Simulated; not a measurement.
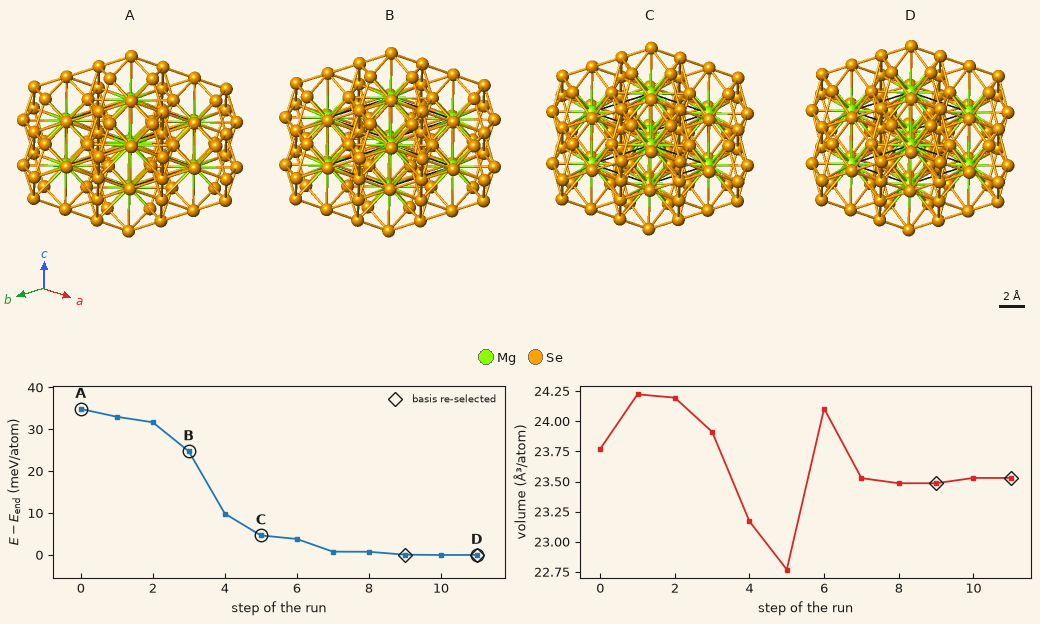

Frames of a relaxation of crystalline MgSe₅ (a generated structure, set up in P6/mmm), marked on the history of the run. Style: ball-and-stick. Shown: the cell of the calculation, from a free direction.

Level of theory: DFT PBE, scalar-relativistic, plane waves, PAW.

Input
```yaml
crystal:
  lattice:
    - [6.0456053161, 0.0, 0.0]
    - [-3.022802658, 5.235647785, 0.0]
    - [0.0, 0.0, 4.5057934933]
  atoms:
    - { symbol: Mg, position: [0.0, 0.0, 0.0] }
    - { symbol: Se, position: [0.5, 0.0, 0.5] }
    - { symbol: Se, position: [0.5, 0.5, 0.5] }
    - { symbol: Se, position: [0.0, 0.5, 0.5] }
    - { symbol: Se, position: [0.3333333333, 0.6666666667, 0.0] }
    - { symbol: Se, position: [0.6666666667, 0.3333333333, 0.0] }
basis:
  ecutwfc: 420
kpoints:
  mp_grid: { grid: [6, 6, 8] }
hamiltonian:
  xc: pbe
scf:
  occupations: { method: gaussian, width: 0.1 }
output:
  forces: true
  stress: true
  eigenvalues: true
relax:
  adjacent_minimum: "off"
  f_tol: 0.01
  max_steps: 80
  cell: { stress_tol: 0.05 }
```

Launched with:
```bash
dft run input.yaml --threads 1 --pin off --max-ram 2560MiB --backend cpu --events-out ev --progress --plain --runs-dir out
```

What happens along the run?

No atom moves by more than 0.005 Å relative to the cell. The drawn cell changes as follows: a = b 6.046 → 5.551 Å (−8.2 %), c 4.506 → 5.291 Å (+17.4 %); the volume changes by −1.0 %. Some distances before and after: Mg1–Se5 3.490 → 3.205 Å, Se2–Se3 3.023 → 2.775 Å, Se2–Se5 2.850 → 3.093 Å, Mg1–Se2 3.770 → 3.834 Å. The space group stays P6/mmm (No. 191). Over 9 accepted moves (11 points after the start) the energy falls by 34.9 meV per atom. All forces vanish by symmetry, so only the cell relaxes. Pressure: 0.87 GPa at the start and 0.01 GPa at the end. At 2 points the geometry stayed and the basis and grid were re-selected for the new cell (energy shift of 0.7 meV per atom at most each time). Cost: 3.8 min on 1 thread of Intel(R) Xeon(R) Processor @ 2.70GHz, on a shared host, peak memory 0.55 GiB. Energy changes below include the shifts from bases selected anew. From step 0 to 3: volume +0.6 %, energy −10.1 meV per atom. From step 3 to 5: volume −4.8 %, energy −20.1 meV per atom. From step 5 to 11: volume +3.3 %, energy −4.7 meV per atom.

```tsv
step	E − E(0), meV/atom	pressure, GPa	volume, Å³/atom	note
0	0.00	0.87	23.770	
1	-1.88	-0.33	24.223	
2	-3.19	-0.45	24.196	
3	-10.13	-0.42	23.912	
4	-25.00	0.53	23.170	
5	-30.21	1.77	22.770	
6	-31.06	-1.26	24.105	
7	-34.09	-0.11	23.528	
8	-34.11	0.00	23.486	
9	-34.81	0.07	23.486	same geometry, new basis
10	-34.88	0.01	23.530	
11	-34.88	0.01	23.530	same geometry, new basis
```
